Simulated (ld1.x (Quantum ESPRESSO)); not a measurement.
# Se: variants of one ultrasoft potential

One potential is built and tested. Then one design choice at a time is changed, to learn what it costs or gains.

Program: ld1.x (Quantum ESPRESSO) 7.5. Reference atom: PBE, scalar-relativistic, spherical and spin-unpolarised. All values are calculated.

## (1) Settings

Typed settings, in words:

* element: selenium (Se, Z = 34)
* type: ultrasoft
* frozen core: [Ar] 3d10
* valence charge: 6
* reference configuration: 4s2 4p4
* partial waves: 4s (bound): rcut 1.45, rcutus 1.60 bohr; 4s channel at -0.1 Ry: rcut 1.45, rcutus 1.60 bohr; 4p (bound): rcut 1.75, rcutus 2.00 bohr; 4p channel at -0.15 Ry: rcut 1.75, rcutus 2.00 bohr
* local potential: all-electron potential smoothed inside 1.50 bohr (lloc = -1)
* core correction: not asked for
* augmentation charge: built from norm-conserving waves at rcut, not smoothed further

The nodes and maxima of the atom's own shells, from an earlier all-electron run, set the scale for the radii.

All-electron outer shells of the reference configuration (PBE, scalar-relativistic, ld1.x):

| shell | level (eV) | outermost node (bohr) | outermost maximum (bohr) |
| --- | --- | --- | --- |
| 3p | -152.98 | 0.21 | 0.50 |
| 3d | -53.12 | – | 0.45 |
| 4s | -17.29 | 0.70 | 1.51 |
| 4p | -6.51 | 0.74 | 1.82 |

## (2) Generation of the first potential

Se.in reads:

```
 &input
   title='Se', zed=34., rel=1, dft='PBE', iswitch=3,
   config='[Ar] 3d10 4s2 4p4',
   nld=2, rlderiv=2.20, eminld=-3.0, emaxld=5.0, deld=0.02
 /
 &inputp
   pseudotype=3, tm=.true., lloc=-1, rcloc=1.50,
   nlcc=.false.,
   file_pseudopw='Se.UPF', file_wfcaegen='ae.wfc', file_wfcncgen='nc.wfc', file_beta='beta', file_chi='chi', file_wfcusgen='us.wfc'
 /
4
4S  1  0   2.00   0.00  1.45  1.60  0.0
4S  1  0   0.00  -0.10  1.45  1.60  0.0
4P  2  1   4.00   0.00  1.75  2.00  0.0
4P  2  1   0.00  -0.15  1.75  2.00  0.0
 &test
   configts(1)='4s2 4p4'
 /
```

Started as:

```
ld1.x < Se.in > Se.out
```

The output, Se.out (without the banner and most projector matrices):

```text
     Program LD1 v.7.5
     --------------------------- All-electron run ----------------------------

     Se
     scalar relativistic calculation

     atomic number is 34.00
     dft =PBE   lsd =0 sic =0 latt =0  beta=0.20 tr2=1.0E-14
     Exchange-correlation= PBE
                           (   1   4   3   4   0   0   0)
     mesh =1211 r(mesh) =  99.34906 a.u. xmin = -7.00 dx = 0.01250
     1 Ry =  13.60569312 eV, c = 137.03599908

     n l     nl                  e(Ry)          e(Ha)          e(eV)
     1 0     1S 1( 2.00)      -919.1109      -459.5554    -12505.1404
     2 0     2S 1( 2.00)      -118.1270       -59.0635     -1607.1992
     2 1     2P 1( 6.00)      -103.8987       -51.9494     -1413.6139
     3 0     3S 1( 2.00)       -15.6929        -7.8465      -213.5132
     3 1     3P 1( 6.00)       -11.2438        -5.6219      -152.9802
     3 2     3D 1(10.00)        -3.9046        -1.9523       -53.1252
     4 0     4S 1( 2.00)        -1.2706        -0.6353       -17.2871
     4 1     4P 1( 4.00)        -0.4786        -0.2393        -6.5114

     final scf error:  7.2E-15 reached in  37 iterations

     Etot =   -4859.930912 Ry,   -2429.965456 Ha,  -66122.728588 eV

     Ekin =    4959.210068 Ry,    2479.605034 Ha,   67473.490323 eV
     Encl =  -11716.142983 Ry,   -5858.071491 Ha, -159406.246009 eV
     Eh   =    2072.608841 Ry,    1036.304420 Ha,   28199.279851 eV
     Exc  =    -175.606838 Ry,     -87.803419 Ha,   -2389.252753 eV

     normalization and overlap integrals

     s(1S/1S) =  1.000000  <r> =   0.0441  <r2> =    0.0026  r(max) =   0.0287
     s(2S/2S) =  1.000000  <r> =   0.1959  <r2> =    0.0453  r(max) =   0.1651
     s(2P/2P) =  1.000000  <r> =   0.1711  <r2> =    0.0359  r(max) =   0.1318
     s(3S/3S) =  1.000000  <r> =   0.5740  <r2> =    0.3794  r(max) =   0.5021
     s(3P/3P) =  1.000000  <r> =   0.5896  <r2> =    0.4078  r(max) =   0.5021
     s(3D/3D) =  1.000000  <r> =   0.6306  <r2> =    0.4978  r(max) =   0.4544
     s(4S/4S) =  1.000000  <r> =   1.7954  <r2> =    3.7077  r(max) =   1.5085
     s(4P/4P) =  1.000000  <r> =   2.3024  <r2> =    6.2781  r(max) =   1.8196

     ------------------------ End of All-electron run ------------------------

     --------------------- Generating US pseudopotential ---------------------

      Generating local potential from pseudized AE potential:
      Matching radius rcloc =   1.5000

      Local pseudo, rcloc= 1.490 Estimated cut-off energy=    11.02 Ry

      Wfc   4S  rcut= 1.453  Using Troullier-Martins method
      Wfc-us  4S rcutus= 1.606  Estimated cut-off energy=    17.61 Ry

      Wfc   4S  rcut= 1.453  Using Troullier-Martins method
      Wfc-us  4S rcutus= 1.606  Estimated cut-off energy=    19.65 Ry

      Wfc   4P  rcut= 1.731  Using Troullier-Martins method
      Wfc-us  4P rcutus= 2.011  Estimated cut-off energy=    18.85 Ry

      Wfc   4P  rcut= 1.731  Using Troullier-Martins method
      Wfc-us  4P rcutus= 2.011  Estimated cut-off energy=    19.51 Ry

     ------------------- End of pseudopotential generation -------------------

     [... the all-electron block is printed once more ...]


     Computing logarithmic derivative in   2.20871
     Computing logarithmic derivative in   2.20871
     Computing the partial wave expansion
     R is outside the sphere for l=    0 j= 0.00
     R is outside the sphere for l=    0 j= 0.00
     R is outside the sphere for l=    1 j= 0.00
     R is outside the sphere for l=    1 j= 0.00

     ---------------------- Testing the pseudopotential ----------------------

     Se
     scalar relativistic calculation

     atomic number is 34.00   valence charge is  6.00
     dft =PBE   lsd =0 sic =0 latt =0  beta=0.20 tr2=1.0E-14
     mesh =1211 r(mesh) =  99.34906 xmin = -7.00 dx = 0.01250

     n l     nl             e AE (Ry)        e PS (Ry)    De AE-PS (Ry)
     1 0     4S   1( 2.00)       -1.27058       -1.27059        0.00001
     2 1     4P   1( 4.00)       -0.47858       -0.47858        0.00000

     eps = 9.2E-15  iter =  5

     Etot =   -4859.930912 Ry,   -2429.965456 Ha,  -66122.728588 eV
     Etotps =   -18.628191 Ry,      -9.314095 Ha,    -253.449449 eV

     Ekin =       6.817214 Ry,       3.408607 Ha,      92.752927 eV
     Encl =     -39.706261 Ry,     -19.853131 Ha,    -540.231204 eV
     Ehrt =      15.299770 Ry,       7.649885 Ha,     208.163971 eV
     Ecxc =      -3.849480 Ry,      -1.924740 Ha,     -52.374846 eV
     Epseu=       2.810566 Ry,       1.405283 Ha,      38.239703 eV

     ---------------------- End of pseudopotential test ----------------------
```

It took 3 s on 1 thread, shared host. This counts the later configuration tests of the new file too.

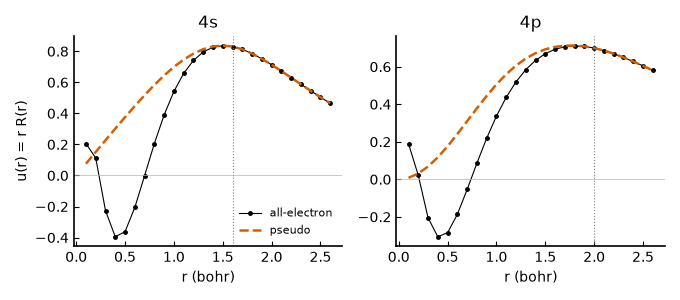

All-electron and pseudo partial waves (4s, 4p), with the matching radii dotted. The curves join 26 sampled radii, too few to resolve the innermost nodes.

## (3) Configuration tests

Se.test.in reads:

```
 &input
   title='Se', zed=34., rel=1, dft='PBE', iswitch=2,
   config='[Ar] 3d10 4s2 4p4'
 /
 &test
   file_pseudo='Se.UPF', nconf=8,
   configts(1)='4s2 4p4',
   configts(2)='4s2 4p3',
   configts(3)='4s2 4p2',
   configts(4)='4s2 4p1',
   configts(5)='4s2 4p0',
   configts(6)='4s1 4p5',
   configts(7)='4s0 4p6',
   configts(8)='4s2 4p4.3'
 /
```

Started as:

```
ld1.x < Se.test.in > Se.test.out
```

Se.test.out, the pseudopotential blocks:

```text
     ---------------------- Testing the pseudopotential ----------------------

     Se
     scalar relativistic calculation

     atomic number is 34.00   valence charge is  6.00
     dft =PBE   lsd =0 sic =0 latt =0  beta=0.20 tr2=1.0E-14
     mesh =1211 r(mesh) =  99.34906 xmin = -7.00 dx = 0.01250

     n l     nl             e AE (Ry)        e PS (Ry)    De AE-PS (Ry)
     1 0     4S   1( 2.00)       -1.27058       -1.27059        0.00001
     2 1     4P   1( 4.00)       -0.47858       -0.47858        0.00000

     eps = 9.2E-15  iter =  5

     Etot =   -4859.930912 Ry,   -2429.965456 Ha,  -66122.728588 eV
     Etotps =   -18.628191 Ry,      -9.314095 Ha,    -253.449449 eV

     Ekin =       6.817214 Ry,       3.408607 Ha,      92.752927 eV
     Encl =     -39.706261 Ry,     -19.853131 Ha,    -540.231204 eV
     Ehrt =      15.299770 Ry,       7.649885 Ha,     208.163971 eV
     Ecxc =      -3.849480 Ry,      -1.924740 Ha,     -52.374846 eV
     Epseu=       2.810566 Ry,       1.405283 Ha,      38.239703 eV

     ---------------------- End of pseudopotential test ----------------------

     ---------------------- Testing the pseudopotential ----------------------

     Se
     [...]
     n l     nl             e AE (Ry)        e PS (Ry)    De AE-PS (Ry)
     1 0     4S   1( 2.00)       -1.97407       -1.97464        0.00057
     2 1     4P   1( 3.00)       -1.13236       -1.13297        0.00061

     eps = 6.9E-15  iter = 58

     Etot =   -4859.133820 Ry,   -2429.566910 Ha,  -66111.883602 eV
     Etotps =   -17.830728 Ry,      -8.915364 Ha,    -242.599418 eV
     dEtot_ae =       0.797092 Ry
     dEtot_ps =       0.797463 Ry,   Delta E=      -0.000371 Ry

     [...]
     ---------------------- End of pseudopotential test ----------------------

     ---------------------- Testing the pseudopotential ----------------------

     Se
     [...]
     n l     nl             e AE (Ry)        e PS (Ry)    De AE-PS (Ry)
     1 0     4S   1( 2.00)       -2.76610       -2.76767        0.00158
     2 1     4P   1( 2.00)       -1.87154       -1.87339        0.00184

     eps = 7.4E-15  iter = 39

     Etot =   -4857.638255 Ry,   -2428.819128 Ha,  -66091.535400 eV
     Etotps =   -16.333736 Ry,      -8.166868 Ha,    -222.231801 eV
     dEtot_ae =       2.292657 Ry
     dEtot_ps =       2.294455 Ry,   Delta E=      -0.001798 Ry

     [...]
     ---------------------- End of pseudopotential test ----------------------

     ---------------------- Testing the pseudopotential ----------------------

     Se
     [...]
     n l     nl             e AE (Ry)        e PS (Ry)    De AE-PS (Ry)
     1 0     4S   1( 2.00)       -3.62504       -3.62694        0.00190
     2 1     4P   1( 1.00)       -2.67637       -2.67897        0.00260

     eps = 7.7E-15  iter = 84

     Etot =   -4855.369484 Ry,   -2427.684742 Ha,  -66060.667194 eV
     Etotps =   -14.062236 Ry,      -7.031118 Ha,    -191.326471 eV
     dEtot_ae =       4.561428 Ry
     dEtot_ps =       4.565955 Ry,   Delta E=      -0.004526 Ry

     [...]
     ---------------------- End of pseudopotential test ----------------------

     ---------------------- Testing the pseudopotential ----------------------

     Se
     [...]
     n l     nl             e AE (Ry)        e PS (Ry)    De AE-PS (Ry)
     1 0     4S   1( 2.00)       -4.53649       -4.53313       -0.00336
     2 1     4P   1( 0.00)       -3.53323       -3.53073       -0.00250

     eps = 3.8E-15  iter = 21

     Etot =   -4852.269044 Ry,   -2426.134522 Ha,  -66018.483566 eV
     Etotps =   -10.960302 Ry,      -5.480151 Ha,    -149.122500 eV
     dEtot_ae =       7.661868 Ry
     dEtot_ps =       7.667889 Ry,   Delta E=      -0.006021 Ry

     [...]
     ---------------------- End of pseudopotential test ----------------------

     ---------------------- Testing the pseudopotential ----------------------

     Se
     [...]
     n l     nl             e AE (Ry)        e PS (Ry)    De AE-PS (Ry)
     1 0     4S   1( 1.00)       -1.33128       -1.33079       -0.00048
     2 1     4P   1( 5.00)       -0.52385       -0.52379       -0.00007

     eps = 6.9E-15  iter = 60

     Etot =   -4859.131139 Ry,   -2429.565570 Ha,  -66111.847122 eV
     Etotps =   -17.828560 Ry,      -8.914280 Ha,    -242.569913 eV
     dEtot_ae =       0.799773 Ry
     dEtot_ps =       0.799631 Ry,   Delta E=       0.000142 Ry

     [...]
     ---------------------- End of pseudopotential test ----------------------

     ---------------------- Testing the pseudopotential ----------------------

     Se
     [...]
     n l     nl             e AE (Ry)        e PS (Ry)    De AE-PS (Ry)
     1 0     4S   1( 0.00)       -1.38798       -1.38687       -0.00111
     2 1     4P   1( 6.00)       -0.56637       -0.56609       -0.00028

     eps = 5.1E-15  iter = 12

     Etot =   -4858.316587 Ry,   -2429.158293 Ha,  -66100.764575 eV
     Etotps =   -17.014568 Ry,      -8.507284 Ha,    -231.494991 eV
     dEtot_ae =       1.614325 Ry
     dEtot_ps =       1.613623 Ry,   Delta E=       0.000702 Ry

     [...]
     ---------------------- End of pseudopotential test ----------------------

     ---------------------- Testing the pseudopotential ----------------------

     Se
     [...]
     n l     nl             e AE (Ry)        e PS (Ry)    De AE-PS (Ry)
     1 0     4S   1( 2.00)       -1.08231       -1.08226       -0.00005
     2 1     4P   1( 4.30)       -0.30396       -0.30391       -0.00005

     eps = 6.4E-15  iter = 39

     Etot =   -4860.047981 Ry,   -2430.023990 Ha,  -66124.321392 eV
     Etotps =   -18.745270 Ry,      -9.372635 Ha,    -255.042392 eV
     dEtot_ae =      -0.117069 Ry
     dEtot_ps =      -0.117079 Ry,   Delta E=       0.000010 Ry

     [...]
     ---------------------- End of pseudopotential test ----------------------
```

Energies count from the reference configuration 4s2 4p4; the error is all-electron less pseudo. The frozen-core shift comes from a second all-electron run, not shown, with the core orbitals held at their reference shape; it is that run's ΔE less the relaxed one.

```tsv
valence configuration	charge	ΔE all-electron (eV)	error AE − PS (meV)	frozen-core shift (meV)
4s2 4p3	+1	10.845	-5.0	+4.0
4s2 4p2	+2	31.193	-24	+27
4s2 4p1	+3	62.061	-62	+102
4s2 4p0	+4	104.245	-82	+285
4s1 4p5	0	10.881	+1.9	+5.9
4s0 4p6	0	21.964	+9.6	+23
4s2 4p4.3	-0.3	-1.593	+0.1	-0.1
```

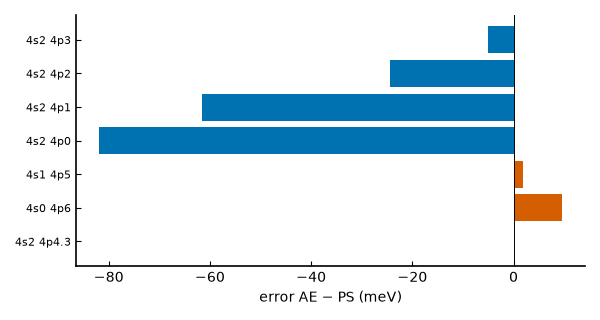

Error of the potential in each test configuration.

## (4) Scattering by logarithmic derivatives

Taken from the files of the generation run. The phase is arctan(r·u′/u) with u = r·R, unwrapped, with energies in Ry. A pole is an energy at which the radial function vanishes at the test radius. The pseudo phase is shifted by a multiple of π to meet the all-electron one at the reference energy. Levels narrower than the energy grid can be missing from the poles. The last column is the largest difference on the grid between −1 and +1 Ry.

| channel | radius (bohr) | reference (Ry) | poles AE | poles PS | window around the reference with phases within 0.05 rad (Ry) | largest difference near zero (rad) |
| --- | --- | --- | --- | --- | --- | --- |
| s | 2.21 | -1.27 | 0.08 | 0.08 | below 4.5 | 0.000 |
| p | 2.21 | -0.48 | 1.53 | 1.53 | the whole range | 0.000 |

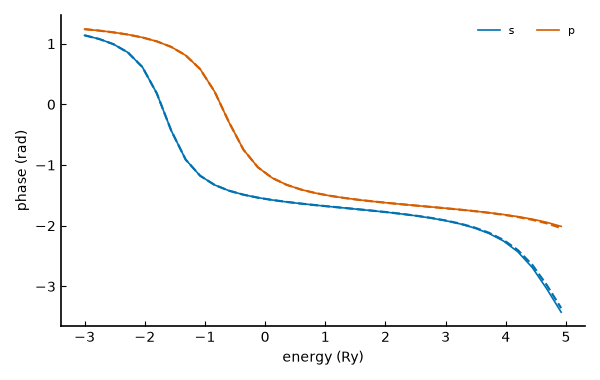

All-electron (solid) and pseudo (dashed) phases against energy.

## (5) Plane-wave convergence, by spherical Bessel functions

A separate test, outside the generator: the pseudo-atom's Hamiltonian at the reference potential is diagonalised in spherical Bessel functions j_l(qr) that vanish at 20 bohr, with q² up to the cutoff.

All-electron valence levels (Ry): 4s -1.2706, 4p -0.4786. The lowest levels of each channel (Ry) by cutoff; the last column sums, over occupied levels, occupation times the distance from the level at 400 Ry. A positive value at high cutoff is not a bound level.

| cutoff (Ry) | s #1 | p #1 | d #1 | f #1 | Σ f·Δε (mRy) |
| --- | --- | --- | --- | --- | --- |
| 8 | -1.2603 | -0.4626 | 0.0651 | 0.1158 | 84.4 |
| 10 | -1.2648 | -0.4718 | 0.0647 | 0.1158 | 38.8 |
| 12 | -1.2681 | -0.4759 | 0.0644 | 0.1158 | 15.9 |
| 15 | -1.2697 | -0.4780 | 0.0642 | 0.1158 | 4.2 |
| 21 | -1.2702 | -0.4785 | 0.0639 | 0.1158 | 1.0 |
| 25 | -1.2703 | -0.4786 | 0.0638 | 0.1158 | 0.8 |
| 30 | -1.2705 | -0.4786 | 0.0638 | 0.1158 | 0.5 |
| 35 | -1.2705 | -0.4786 | 0.0638 | 0.1158 | 0.2 |
| 400 | -1.2706 | -0.4786 | 0.0637 | 0.1158 | 0.0 |

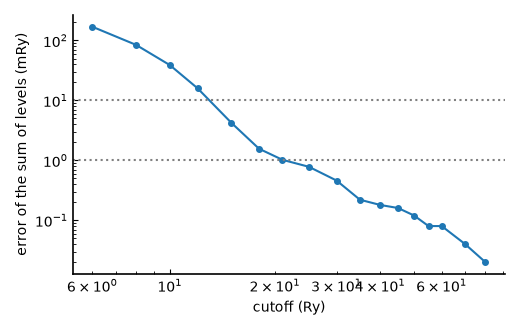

Occupation-weighted error of the valence levels against the cutoff; the dotted lines mark 10 and 1 mRy.

The sum stays within 10 mRy from 15 Ry and within 1 mRy from 25 Ry. The sum leaves out empty levels, which can need more. Ghost test: no level below the all-electron spectrum of its channel (s, p, d, f tested).

## (6) Now with local potential all-electron potential smoothed inside 1.95 bohr (lloc = -1)

Se.in: that of step 2 with these lines changed.

```diff
@@ -6,3 +6,3 @@
  &inputp
-   pseudotype=3, tm=.true., lloc=-1, rcloc=1.50,
+   pseudotype=3, tm=.true., lloc=-1, rcloc=1.95,
    nlcc=.false.,
```

Started as:

```
ld1.x < Se.in > Se.out
```

What the program wrote to Se.out (without the banner and most projector matrices):

```text
     Program LD1 v.7.5
     [... all-electron run as in step 2 ...]


     --------------------- Generating US pseudopotential ---------------------

      Generating local potential from pseudized AE potential:
      Matching radius rcloc =   1.9500

      Local pseudo, rcloc= 1.961 Estimated cut-off energy=     6.45 Ry

      Wfc   4S  rcut= 1.453  Using Troullier-Martins method
      Wfc-us  4S rcutus= 1.606  Estimated cut-off energy=    17.61 Ry

      Wfc   4S  rcut= 1.453  Using Troullier-Martins method
      Wfc-us  4S rcutus= 1.606  Estimated cut-off energy=    19.65 Ry

      Wfc   4P  rcut= 1.731  Using Troullier-Martins method
      Wfc-us  4P rcutus= 2.011  Estimated cut-off energy=    18.85 Ry

      Wfc   4P  rcut= 1.731  Using Troullier-Martins method
      Wfc-us  4P rcutus= 2.011  Estimated cut-off energy=    19.51 Ry

     ------------------- End of pseudopotential generation -------------------

     [... all-electron run as in step 2 ...]


     Computing logarithmic derivative in   2.20871
     Computing logarithmic derivative in   2.20871
     Computing the partial wave expansion
     R is outside the sphere for l=    0 j= 0.00
     R is outside the sphere for l=    0 j= 0.00
     R is outside the sphere for l=    1 j= 0.00
     R is outside the sphere for l=    1 j= 0.00

     ---------------------- Testing the pseudopotential ----------------------

     Se
     scalar relativistic calculation

     atomic number is 34.00   valence charge is  6.00
     dft =PBE   lsd =0 sic =0 latt =0  beta=0.20 tr2=1.0E-14
     mesh =1211 r(mesh) =  99.34906 xmin = -7.00 dx = 0.01250

     n l     nl             e AE (Ry)        e PS (Ry)    De AE-PS (Ry)
     1 0     4S   1( 2.00)       -1.27058       -1.27058        0.00000
     2 1     4P   1( 4.00)       -0.47858       -0.47858        0.00000

     eps = 6.1E-15  iter =  3

     Etot =   -4859.930912 Ry,   -2429.965456 Ha,  -66122.728588 eV
     Etotps =   -18.628184 Ry,      -9.314092 Ha,    -253.449352 eV

     Ekin =       6.817215 Ry,       3.408607 Ha,      92.752931 eV
     Encl =     -38.527541 Ry,     -19.263770 Ha,    -524.193896 eV
     Ehrt =      15.299769 Ry,       7.649885 Ha,     208.163968 eV
     Ecxc =      -3.849480 Ry,      -1.924740 Ha,     -52.374844 eV
     Epseu=       1.631853 Ry,       0.815926 Ha,      22.202489 eV

     ---------------------- End of pseudopotential test ----------------------
```

It took 1.9 s on 1 thread, shared host. This counts the later configuration tests of the new file too.

The test run was repeated on this file; only its results are given.

Excitation and ionisation energies from 4s2 4p4, with the error of the potential.

```tsv
valence configuration	charge	ΔE all-electron (eV)	error AE − PS (meV)
4s2 4p3	+1	10.845	-5.0
4s2 4p2	+2	31.193	-24
4s2 4p1	+3	62.061	-62
4s2 4p0	+4	104.245	-84
4s1 4p5	0	10.881	+1.9
4s0 4p6	0	21.964	+9.6
4s2 4p4.3	-0.3	-1.593	+0.1
```

With this change the loose cutoff stays at 15 Ry, the largest test error goes from -82 to -84 meV and there is no bound ghost.

(Part 1 of 2 ends here.)
